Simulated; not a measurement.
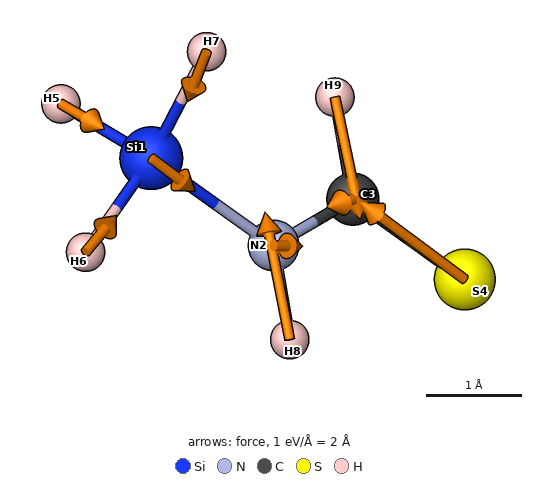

Starting geometry of CH5NSSi with the computed forces as orange arrows. Style: ball-and-stick. Shown from a free direction.

The start comes from PBE-D4/def2-SVP.

Method: RKS PBE0-D4/def2-TZVP.

The input:
```yaml
crystal:
  periodic: [false, false, false]
  atoms:
    - {symbol: Si, position_ang: [0.232022, 1.288947, 0.196863]}
    - {symbol: N, position_ang: [-0.353880, -0.391667, 0.341144]}
    - {symbol: C, position_ang: [-0.025866, -1.424217, -0.486437]}
    - {symbol: S, position_ang: [-0.573672, -2.971089, -0.367794]}
    - {symbol: H, position_ang: [-0.101368, 1.829288, -1.164409]}
    - {symbol: H, position_ang: [-0.481577, 2.055159, 1.268444]}
    - {symbol: H, position_ang: [1.719175, 1.355755, 0.401719]}
    - {symbol: H, position_ang: [-1.006350, -0.665837, 1.088702]}
    - {symbol: H, position_ang: [0.680015, -1.122640, -1.295231]}
basis:
  gaussian: {orbitals: def2-TZVP}
hamiltonian: {xc: pbe0, dispersion: d4}
relax: {f_tol: 0.005, max_steps: 150}
```

Launched with:
```bash
dft run in.yaml --threads 2 --pin off --events-out ev --progress --plain --max-ram 4352MiB
```

Q: What follows when this structure is relaxed?

A: It isn't relaxed: the largest force vector, on S4, is 0.78 eV/Å. The final displacements have little in common with the starting forces (cosine between the two patterns 0.22). The largest move after the best rigid fit is that of H9, 0.81 Å. By element the largest moves are H 0.81 Å, N 0.25 Å, C 0.24 Å, S 0.06 Å, Si 0.06 Å. Near-neighbour distances that change, for instance: Si1–N2 1.786 → 1.753 Å, C3–H9 1.115 → 1.093 Å, Si1–H5 1.502 → 1.480 Å, C3–S4 1.645 → 1.628 Å. Bond angles that change, for instance: N2–Si1–H6 105.5° → 109.9°, N2–Si1–H5 109.8° → 105.9°, H5–Si1–H7 109.1° → 111.1°. Among other motions, groups turn about Si1–N2 by about 55°. After 27 accepted moves (32 points after the start) the energy has fallen by 1.38 kcal/mol. Largest force component: 0.73 eV/Å at the start, 0.0045 eV/Å at the end. The line search rejected the trial steps at points 4, 12, 13, 16, 17 of the run, counted from 0. The forces were under the threshold at step 6 (counted from 0), but the run went on from there. Cost: 2.1 min on 2 threads of Arm Neoverse V2, on a shared host.
